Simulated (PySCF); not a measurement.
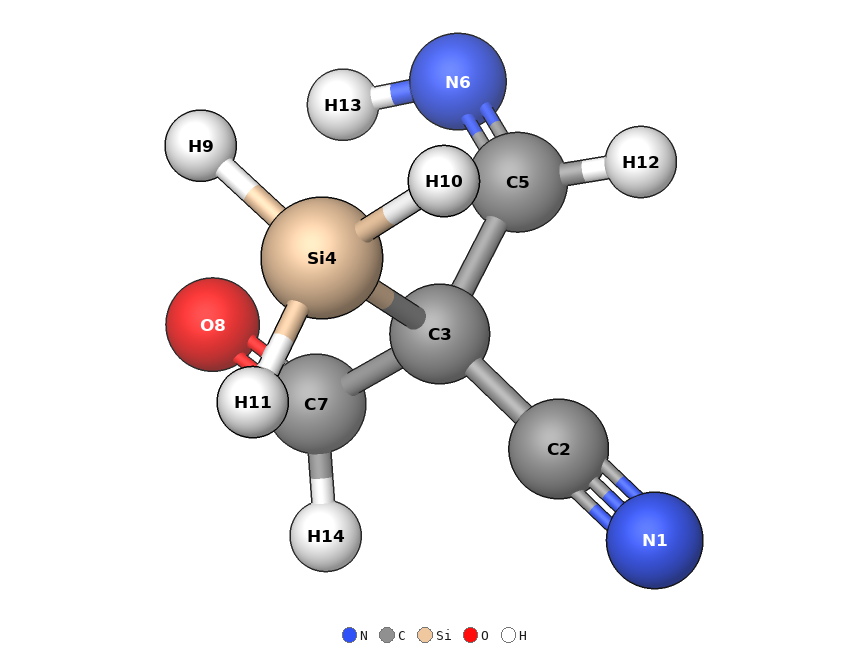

Computed geometry: GFN2-xTB optimisation. No frequency run is at hand to confirm it as a minimum. Properties computed with B3LYP/pcJ-1 indirect spin-spin coupling, non-relativistic, gas phase (PySCF 2.14.0). Isotopes: 13C, 1H, 15N, 17O, 29Si.

Give the spin–spin coupling constants of these pairs, with the number of bonds between them: C3/Si4, Si4/H9, C5/N6, N1/C3, C2/Si4, C3/N6, Si4/C7, Si4/C5, N1/C7, N1/Si4, Si4/O8, Si4/N6, Si4/H12.

```
    pair  bonds apart  J (Hz)
 C3, Si4            1   −27.8
 Si4, H9            1  −256.7
  C5, N6            1    −6.9
  N1, C3            2     3.7
 C2, Si4            2     4.6
  C3, N6            2     2.4
 Si4, C7            2     4.2
 Si4, C5            2     4.4
  N1, C7            3    −0.8
 N1, Si4            3     0.9
 Si4, O8            3     2.1
 Si4, N6            3     1.5
Si4, H12            3    −1.1
```

The geometry is semi-empirical. Around Si such bond lengths and angles can be off by a tenth of an ångström or more and by several degrees, and values that hang on the shape move with them.

The B3LYP/pcJ-1 indirect spin-spin coupling run behind this (14 atoms in its input) needed 2.4 min on one thread of Arm Neoverse N1, with a peak memory of 1.2 GiB. The host was shared with other jobs.
